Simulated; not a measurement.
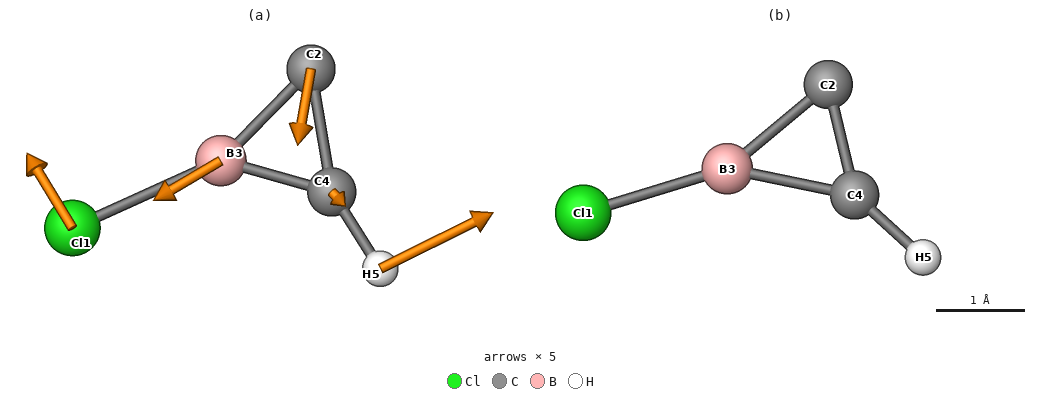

The structure of C₂HBCl (multiplicity 2) before (left) and after (right) a relaxation, at one scale. The orange arrows give the displacements, 5 times their true length.

A ball-and-stick model, seen at a tilt.



The calculation used UKS PBE-D4/def2-SVP.

The input:
```yaml
crystal:
  periodic: [false, false, false]
  atoms:
    - {symbol: Cl, position_ang: [-0.040770, -1.364881, 1.826640]}
    - {symbol: C, position_ang: [-1.144012, 0.272782, -0.772982]}
    - {symbol: B, position_ang: [-0.373426, -0.332124, 0.315894]}
    - {symbol: C, position_ang: [0.294934, 0.473282, -0.534024]}
    - {symbol: H, position_ang: [1.295079, 0.852203, -0.691092]}
basis:
  gaussian: {orbitals: def2-SVP}
magnetization: {spin_polarized: true, initial_magnetization: 1}
hamiltonian: {xc: pbe, dispersion: d4}
relax: {f_tol: 0.03, max_steps: 250}
```

Run as
```bash
dft run in.yaml --threads 2 --pin off --events-out ev --progress --plain --max-ram 4352MiB
```

### Describe what moved and what it gained.

The largest move after the best rigid fit is that of H5, 0.29 Å. Largest moves by element: H 0.29 Å, Cl 0.21 Å, C 0.18 Å, B 0.18 Å. Near-neighbour distances that change, for instance: B3–C4 1.348 → 1.517 Å, Cl1–B3 1.860 → 1.723 Å, C2–C4 1.472 → 1.344 Å, C2–B3 1.465 → 1.498 Å. Bond angles that change, for instance: Cl1–B3–C4 139.0° → 150.8°, C2–C4–H5 158.2° → 147.2°, B3–C4–H5 139.4° → 150.0°. The energy falls by 1.152 eV in 5 geometry steps. The largest force component goes from 7 to 0.029 eV/Å.

The run behind this (5 atoms in its input) took 10 s of wall time on 2 threads of Arm Neoverse V1. The host was shared, and the program was a development build.
